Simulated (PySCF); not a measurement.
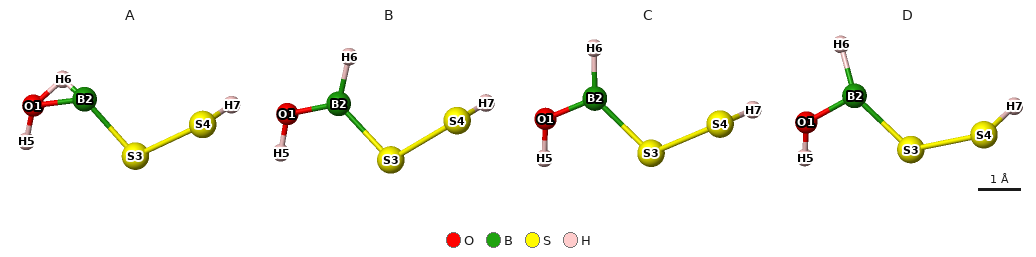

4 geometries from one relaxation of BH$_{3}$S$_{2}$O, in shuffled order. A ball-and-stick model, seen at a tilt.

It is one of the separated reactants of a reaction.

Method: PySCF, RKS PBE-D4/def2-SVP, density fitting. 

Order the frames from highest to lowest energy.

Answer. A, D, C, B. They are steps 0, 4, 12, 27, at +12.055 eV, +0.909 eV, +0.199 eV relative to the last. Over 27 geometry steps the energy falls by 12.055 eV. H6 moves most after the best rigid fit: 0.98 Å. Largest moves by element: H 0.98 Å, O 0.30 Å, B 0.26 Å, S 0.14 Å. Among the contacts that change: O1–H6 0.970 → 2.210 Å, B2–H6 0.766 → 1.213 Å, S3–S4 2.059 → 2.113 Å, S4–H7 1.345 → 1.366 Å. Bonds break, among them: O1–H6 (0.97 → 2.21 Å). Among the angles between lasting bonds that change: O1–B2–H6 44.8° → 118.4°, S3–B2–H6 154.3° → 121.0°.

Timing: the PySCF run behind this (7 atoms in its input) took 75 s of wall time on 2 threads of AMD EPYC 9B45. The host was shared with other jobs, which can slow a run.
